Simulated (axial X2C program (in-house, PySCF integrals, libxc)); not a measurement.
Highest occupied level of AtBa⁺ without and with spin-orbit coupling, each for the lowest determinant of its search. Two-component run: Diatomic molecule, all-electron two-component X2C with atomic mean field, collinear spin, one determinant with the occupation by ω held, closed shells restricted. Computed with an in-house axial X2C program; basis dyall-v2z; with the Gaunt term; method PBE; charged fragment Ba+; Ω = 0. The other run uses one-electron spin-free X2C with complex orbitals, without the two-electron relativistic terms, so the difference isn't spin-orbit coupling alone; closed shells. Straight lines join the computed points.

Methods: spin-free and two-component.

Order the curves at 2.83 Å, where they differ most.

spin-free −10.14, two-component −9.46 eV, from lowest to highest.

What values does the calculation give?

In eV:
```csv
bond length (Å),spin-free,two-component
2.70,−10.38,−9.71
2.83,−10.14,−9.46
2.92,−9.93,−9.26
3.01,−9.74,−9.08
3.11,−9.55,−8.91
3.21,−9.35,−8.72
3.32,−9.17,−8.55
3.46,−8.95,−8.36
3.63,−8.72,−8.16
3.88,−8.43,−7.92
```

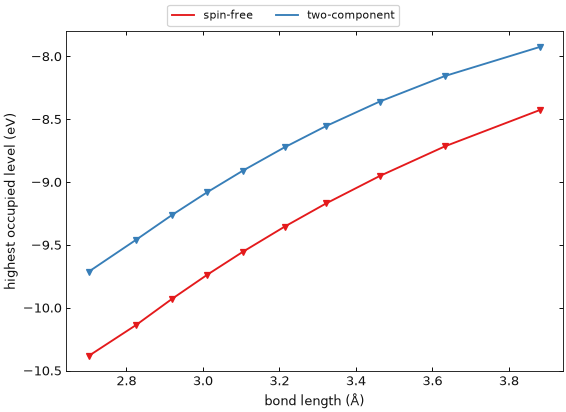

Caveats, for all or some of the runs: functional without a current term on a determinant with orbital currents, of the molecule or an atom.

Of two timed runs behind this (inputs of 2 atoms), the shorter took 5.1 s of wall time and the longer 5.7 s, on one thread (processor not recorded).
